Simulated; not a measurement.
# C$_{2}$H$_{7}$NOZn (SMILES C[N](C)[Zn][OH]): what the fields show

Input

```
crystal:
  periodic: [false, false, false]
  atoms:
    - {symbol: C, position_ang: [-1.105993, -1.022138, 0.173360]}
    - {symbol: N, position_ang: [-0.045028, -0.104359, -0.140830]}
    - {symbol: C, position_ang: [1.062208, -0.746339, -0.795475]}
    - {symbol: Zn, position_ang: [-0.009193, 1.603139, 0.425506]}
    - {symbol: O, position_ang: [-0.040479, 3.323496, 0.845173]}
    - {symbol: H, position_ang: [-1.944197, -0.515510, 0.658168]}
    - {symbol: H, position_ang: [-1.499994, -1.506640, -0.734389]}
    - {symbol: H, position_ang: [-0.775209, -1.829692, 0.847458]}
    - {symbol: H, position_ang: [1.513312, -1.538593, -0.175140]}
    - {symbol: H, position_ang: [1.853142, -0.032481, -1.038638]}
    - {symbol: H, position_ang: [0.750456, -1.220361, -1.739985]}
    - {symbol: H, position_ang: [0.318075, 3.534376, 1.708693]}
basis:
  gaussian: {orbitals: def2-TZVPP}
hamiltonian: {xc: pbe0, dispersion: d4}
output: {orbitals: {seedname: orbitals}}
```

Run with:

```sh
dft run in.yaml --threads 4 --pin off --events-out ev --progress --plain --max-ram 11315MiB
```

Geometry: PBE0-D4/def2-TZVP.

Computed with RKS PBE0-D4/def2-TZVPP.

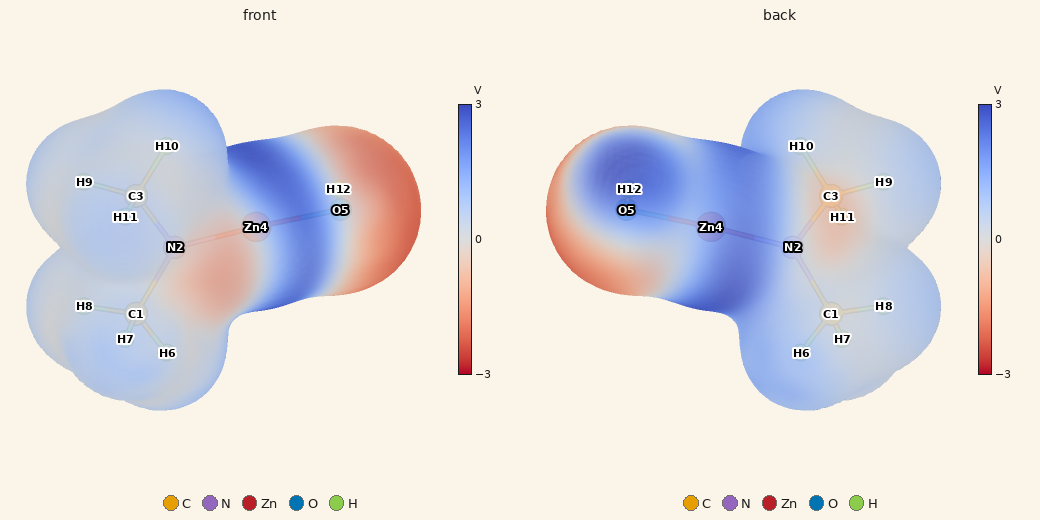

Figure 1. The electrostatic potential painted on the density surface at 0.004 e/bohr³, seen from the front and from behind; red is negative and blue positive.

**Describe the electrostatic potential map.**

The most negative region (about −2.1 V) lies over O5, the most positive (about +2.7 V) over Zn4 and H12. O5 is a likely acceptor of a hydrogen bond.

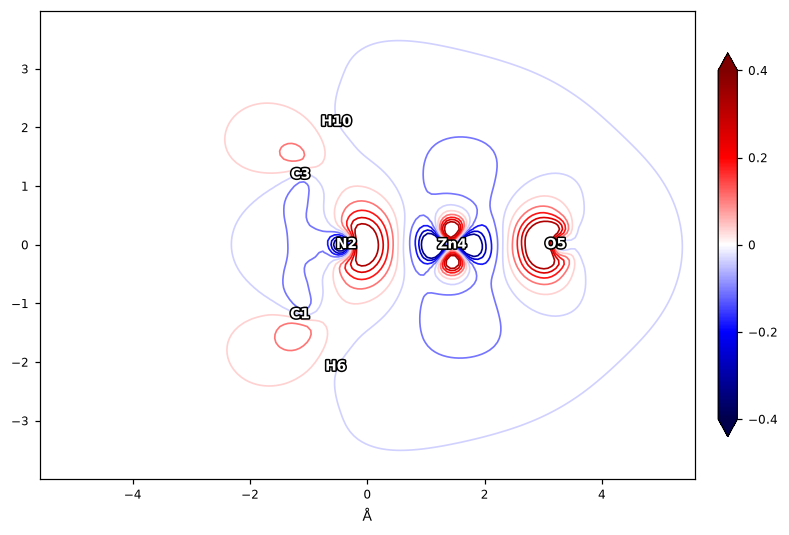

Figure 2. The LUMO on the plane of atoms C1, N2 and Zn4 (values in Å⁻³ᐟ²; the overall sign is arbitrary).

**Where does this orbital lie, and at what energy?**

Its weight (Hirshfeld) is mainly on Zn4 (about 55 %), O5 (about 15 %), H12 (about 10 %) and N2 (about 10 %). Its energy is −0.61 eV.

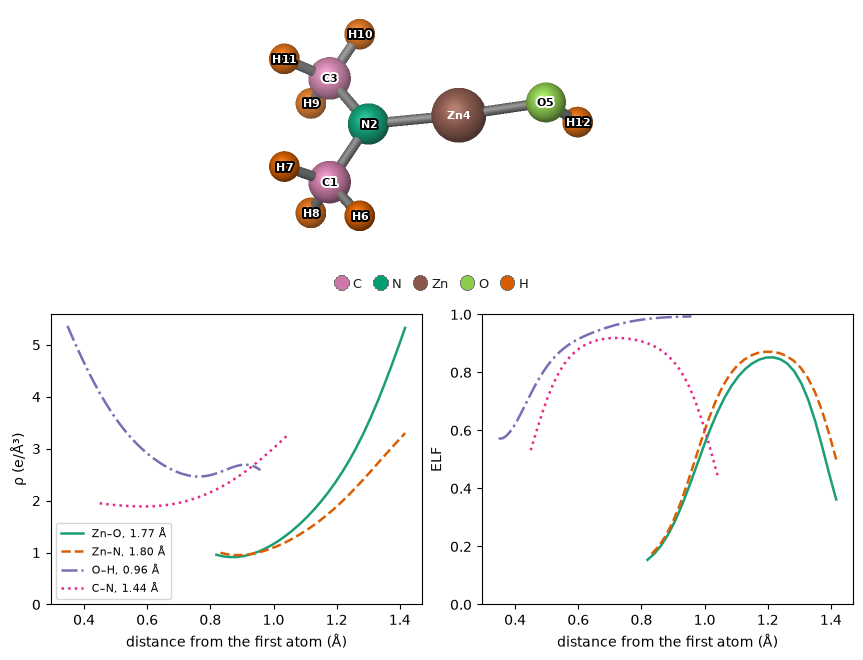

Figure 3. Total electron density and electron localisation function along straight lines between neighbouring atoms. The curves leave out the atomic cores. The structure is drawn too.

**Compare the contacts.**

Zn–O (1.77 Å): ρ at the midpoint is about 0.92 e/Å³; the ELF peaks at about 0.85 in the valence shell of O, 0.6 Å from its nucleus, and is about 0.25 at the midpoint.
Zn–N (1.80 Å): the density is about 0.95 e/Å³ at the midpoint; the ELF peaks at about 0.85 in the valence shell of N, 0.6 Å from its nucleus, and is about 0.30 at the midpoint.
O–H (0.96 Å): the density is about 3.8 e/Å³ at the midpoint; the ELF climbs to about 1 towards the hydrogen, as it does in any bond to H; a covalent bond by its length.
C–N (1.44 Å): ρ is about 2 e/Å³ halfway; the ELF peaks at about 0.90 between the atoms; localised, covalent bonding.

The PBE0-D4/def2-TZVPP single point behind this (12 atoms in its input) took 4.4 s (wall time) on 4 threads of Arm Neoverse V1. The host was shared with other jobs. The program was a development build.
